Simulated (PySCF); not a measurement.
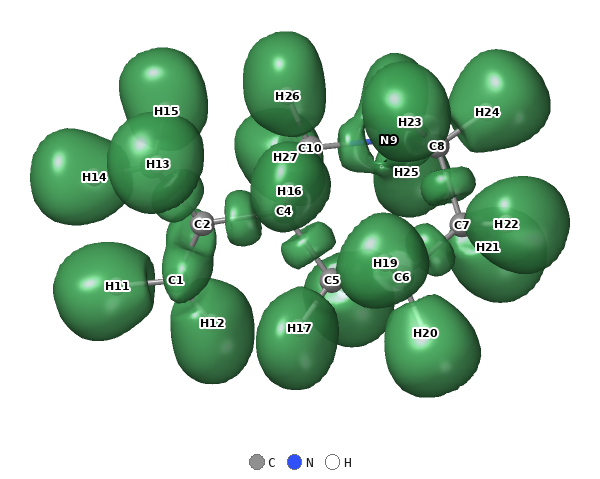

The picture shows: C9H17N (SMILES C=C(C)[C@H]1CCCCNC1). Isosurface of the ELF at 0.75 (green), seen across its widest extent. Only the valence region is drawn (cores and ρ < 0.01 e/Å³ removed).

Geometry: PBE0-D3(BJ)/def2-SVP.

The calculation used PBE0/pcSseg-1, SCF density, gas phase, non-relativistic in PySCF.

```xyz
27

C     2.4886   -0.9917    0.1612
C     1.8890   -0.0177   -0.5346
C     2.6862    1.0055   -1.2895
C     0.3860    0.1590   -0.5821
C    -0.4242   -1.1062   -0.2914
C    -1.7931   -1.1295   -0.9728
C    -2.8458   -0.1745   -0.4236
C    -2.4036    1.2798   -0.2683
N    -1.3804    1.4830    0.7313
C    -0.0006    1.3500    0.3425
H     3.5793   -1.0643    0.1954
H     1.9255   -1.7440    0.7187
H     2.4437    0.9701   -2.3655
H     3.7676    0.8466   -1.1749
H     2.4547    2.0290   -0.9513
H     0.1399    0.4581   -1.6189
H     0.1475   -1.9725   -0.6587
H    -0.5356   -1.2553    0.7984
H    -1.6409   -0.9205   -2.0479
H    -2.1958   -2.1552   -0.9252
H    -3.1747   -0.5282    0.5722
H    -3.7439   -0.2188   -1.0643
H    -2.0360    1.6773   -1.2308
H    -3.2888    1.8909   -0.0144
H    -1.5833    0.9381    1.5628
H     0.3334    2.2850   -0.1431
H     0.5921    1.2645    1.2679
```

Question: Where are the electrons localised?

Answer: At this value the surface marks out eight regions between bonded C–C atoms (shared pairs), 16 regions around hydrogen nuclei and one joined region spread over several atoms (H, N), in which their bonds and any lone pairs are merged.

Values along some short contacts:
C–C (1.34 Å): the ELF peaks at about 0.90 between the atoms; a short, multiple covalent bond. C–N (1.44 Å): the ELF peaks at about 0.95 between the atoms, as expected for localised, covalent bonding.

Cost: the PBE0/pcSseg-1 NMR shielding run behind this (27 atoms in its input) took 2.2 min (wall time) on one thread of Arm Neoverse N1, with a peak memory of 1.2 GiB. The host was shared with other jobs, which can slow a run.
